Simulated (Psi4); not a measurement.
## Run report: AlH3Cl (charge −1), single-point calculation

AlH3Cl, charge −1, computed with CAM-B3LYP/cc-pVDZ, RKS (Psi4 1.11).

The geometry comes from this level: GFN2-xTB.

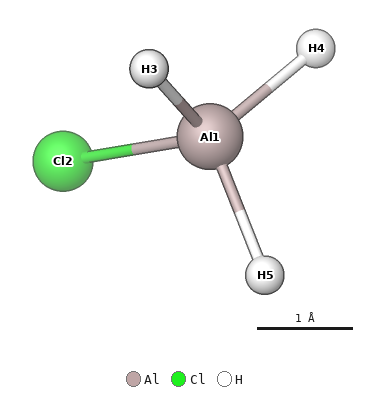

**Figure 1.** The structure (ball-and-stick view, seen at a tilt; atoms are numbered from 1 in the order of the input). Sticks mark near contacts. Bond lengths as drawn: Al–Cl 2.10 Å and Al–H 1.61 Å.

## Input file (run.py)
```python
import psi4

psi4.set_memory(1600000000)
psi4.set_num_threads(1)
psi4.core.set_output_file('alclh3.out', False)

molecule = psi4.geometry("""
-1 1
Al    -0.00462983     0.00079368    -0.25362014
Cl     0.02617271    -0.03469537     3.70728361
H      2.89524940     0.02207200    -1.16594212
H     -1.46527474     2.52163164    -1.11576989
H     -1.45151753    -2.50980196    -1.17193255
units bohr
symmetry c1
""")

psi4.set_options({
    'basis': 'cc-pVDZ',
    'puream': True,
    'scf_type': 'pk',
    'dft_radial_points': 99,
    'dft_spherical_points': 590,
    'd_convergence': 1e-05,
    'e_convergence': 1e-05,
})

energy_value, wavefunction = psi4.energy("cam-b3lyp", return_wfn=True)
print(f'cam-b3lyp energy: {energy_value:.10f} Eh')
```

Machine: 1 thread of Intel Xeon (Sapphire Rapids), 16 GiB of memory available, shared host.

Command:
```bash
python run.py
```

## What the program printed
```
=> Loading Basis Set <=

    Name: CC-PVDZ
    Role: ORBITAL
    Keyword: BASIS

         ---------------------------------------------------------
                                   SCF
                              RKS Reference
                        1 Threads,   1525 MiB Core
         ---------------------------------------------------------

  ==> Geometry <==

    Molecular point group: c1
    Full point group: C1

    Geometry (in Bohr), charge = -1, multiplicity = 1:

       Center              X                  Y                   Z               Mass
    ------------   -----------------  -----------------  -----------------  -----------------
         AL          -0.016459174685     0.018611237717    -2.089984976629    26.981538530000
         CL           0.014343365315    -0.016877812283     1.870918773371    34.968852682000
         H            2.883420055315     0.039889557717    -3.002306956629     1.007825032230
         H           -1.477104084685     2.539449197717    -2.952134726629     1.007825032230
         H           -1.463346874685    -2.491984402283    -3.008297386629     1.007825032230

  Running in c1 symmetry.

  Rotational constants: A =      2.36134  B =      0.21499  C =      0.21496 [cm^-1]
  Rotational constants: A =  70791.23690  B =   6445.18922  C =   6444.43693 [MHz]
  Nuclear repulsion =   78.229455211211572

  Charge       = -1
  Multiplicity = 1
  Electrons    = 34
  Nalpha       = 17
  Nbeta        = 17

  ==> Algorithm <==

  SCF Algorithm Type is PK.
  DIIS enabled.
  MOM disabled.
  Fractional occupation disabled.
  Guess Type is SAD.
  Energy threshold   = 1.00e-05
  Density threshold  = 1.00e-05
  Integral threshold = 1.00e-12

  ==> Primary Basis <==

  Basis Set: CC-PVDZ
    Blend: CC-PVDZ
    Number of shells: 25
    Number of basis functions: 51
    Number of Cartesian functions: 53
    Spherical Harmonics?: true
    Max angular momentum: 2

  ==> DFT Potential <==

   => LibXC <=

    Version 7.1.2

   => Composite Functional: CAM-B3LYP <=

    CAM-B3LYP Hyb-GGA Exchange-Correlation Functional

    Deriv               =              1
    GGA                 =           TRUE
    Meta                =          FALSE

    Exchange Hybrid     =           TRUE
    MP2 Hybrid          =          FALSE

   => Exchange Functionals <=

    0.3500         Becke 88 [omega = 0.3300]
    0.4600   Short-range recipe for B88 functional - erf [omega = 0.3300]

   => Exact (HF) Exchange <=

    0.4600            HF,LR [omega = 0.3300]
    0.1900               HF

   => Correlation Functionals <=

    0.1900   Vosko, Wilk & Nusair (VWN5)
    0.8100   Lee, Yang & Parr

   => LibXC Density Thresholds  <==

    XC_HYB_GGA_XC_CAM_B3LYP:  1.00E-14

   => Molecular Quadrature <=

    Radial Scheme          =       TREUTLER
    Pruning Scheme         =           NONE
    Nuclear Scheme         =       TREUTLER

    Blocking Scheme        =         OCTREE
    BS radius alpha        =              1
    Pruning alpha          =              1
    Radial Points          =             99
    Spherical Points       =            590
    Total Points           =         278638
    Total Blocks           =           2110
    Max Points             =            256
    Max Functions          =             51
    Weights Tolerance      =       1.00E-15

  ==> Integral Setup <==

  Using in-core PK algorithm.
   Calculation information:
      Number of atoms:                   5
      Number of AO shells:              25
      Number of primitives:            115
      Number of atomic orbitals:        53
      Number of basis functions:        51

      Integral cutoff                 1.00e-12
      Number of threads:                 1

  Performing in-core PK
  Using 2639403 doubles for integral storage.
  We computed 52885 shell quartets total.
  Whereas there are 52975 unique shell quartets.

  Computing range-separated integrals for PK
  We computed 52885 wK shell quartets total.
  Whereas there are 52975 wK unique shell quartets.

  ==> DiskJK: Disk-Based J/K Matrices <==

    J tasked:                  Yes
    K tasked:                  Yes
    wK tasked:                 Yes
    Omega:               3.300E-01
    Memory [MiB]:              743
    Schwarz Cutoff:          1E-12

  Cached 100.0% of DFT collocation blocks in 0.392 [GiB].

  Minimum eigenvalue in the overlap matrix is 1.9255087187E-02.
  Reciprocal condition number of the overlap matrix is 5.2139662651E-03.
    Using symmetric orthogonalization.

  ==> Pre-Iterations <==

  SCF Guess: Superposition of Atomic Densities via on-the-fly atomic UHF (no occupation information).

   -------------------------
    Irrep   Nso     Nmo
   -------------------------
     A         51      51
   -------------------------
    Total      51      51
   -------------------------

  ==> Iterations <==

                        Total Energy        Delta E     RMS |[F,P]|

   @RKS iter SAD:  -703.99706390023096   -7.03997e+02   0.00000e+00
   @RKS iter   1:  -704.49032300141153   -4.93259e-01   5.24847e-03 ADIIS/DIIS
   @RKS iter   2:  -704.53297512142922   -4.26521e-02   2.88041e-03 ADIIS/DIIS
   @RKS iter   3:  -704.54472615660143   -1.17510e-02   2.76062e-04 ADIIS/DIIS
   @RKS iter   4:  -704.54484802108448   -1.21864e-04   5.57138e-05 DIIS
   @RKS iter   5:  -704.54485396989935   -5.94881e-06   1.83193e-05 DIIS
   @RKS iter   6:  -704.54485465060009   -6.80701e-07   2.27358e-06 DIIS
  Energy and wave function converged.

  ==> Post-Iterations <==

   Electrons on quadrature grid:
      Ntotal   =   34.0000002798 ; deviation = 2.798e-07

    Orbital Energies [Eh]
    ---------------------

    Doubly Occupied:

       1A   -101.375604     2A    -55.896726     3A     -9.297523
       4A     -7.056722     5A     -7.053299     6A     -7.053295
       7A     -3.985100     8A     -2.540106     9A     -2.536438
      10A     -2.536433    11A     -0.675350    12A     -0.297855
      13A     -0.196453    14A     -0.195373    15A     -0.195349
      16A     -0.129403    17A     -0.129063

    Virtual:

      18A      0.245118    19A      0.289167    20A      0.289613
      21A      0.372186    22A      0.388129    23A      0.449559
      24A      0.449583    25A      0.490958    26A      0.528051
      27A      0.528242    28A      0.607701    29A      0.618367
      30A      0.618580    31A      0.830414    32A      0.866690
      33A      0.867126    34A      0.990097    35A      0.990443
      36A      1.034765    37A      1.099870    38A      1.108607
      39A      1.109602    40A      1.117220    41A      1.117387
      42A      1.487814    43A      1.544010    44A      1.699003
      45A      1.700415    46A      1.767820    47A      1.907966
      48A      1.908208    49A      2.048868    50A      2.125779
      51A      2.126025

    Final Occupation by Irrep:
              A
    DOCC [    17 ]
    NA   [    17 ]
    NB   [    17 ]

  @RKS Final Energy:  -704.54485465060009

   => Energetics <=

    Nuclear Repulsion Energy =             78.2294552112115724
    One-Electron Energy =               -1137.9143865043592996
    Two-Electron Energy =                 391.8163381931512959
    DFT Exchange-Correlation Energy =     -36.6762615506036909
    Empirical Dispersion Energy =           0.0000000000000000
    VV10 Nonlocal Energy =                  0.0000000000000000
    Total Energy =                       -704.5448546506000866

Computation Completed

Properties will be evaluated at   0.000000,   0.000000,   0.000000 [a0]

Properties computed using the SCF density matrix

 Multipole Moments:

 ------------------------------------------------------------------------------------
     Multipole            Electronic (a.u.)      Nuclear  (a.u.)        Total (a.u.)
 ------------------------------------------------------------------------------------

 L = 1.  Multiply by 2.5417464519 to convert [e a0] to [Debye]
 Dipole X            :          0.0312123           -0.0271630            0.0040493
 Dipole Y            :         -0.0558080            0.0423776           -0.0134303
 Dipole Z            :          5.5315617           -4.3269246            1.2046371
 Magnitude           :                                                    1.2047188

 ------------------------------------------------------------------------------------

	total time  =         16 seconds =       0.27 minutes
```

## Standard output
```
cam-b3lyp energy: -704.5448546506 Eh
```

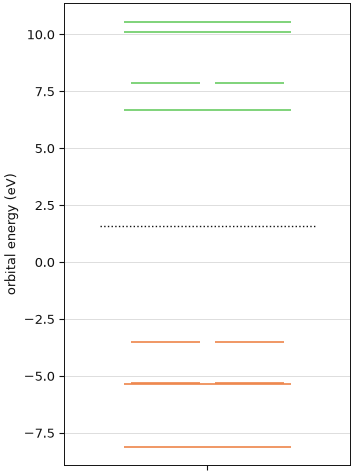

**Figure 2.** Orbital energies near the frontier; the dotted line parts filled from empty levels, and levels within 0.02 eV of each other stand side by side. Highest filled −3.51 eV, lowest empty 6.67 eV, 10.18 eV apart.

## Summary

| quantity | value |
| --- | --- |
| outcome | converged |
| total energy | −704.544855 hartree |
| basis functions | 51 |
| HOMO | −3.51 eV |
| LUMO | 6.67 eV |
| wall time | 18 s |
| peak memory | 0.72 GiB |
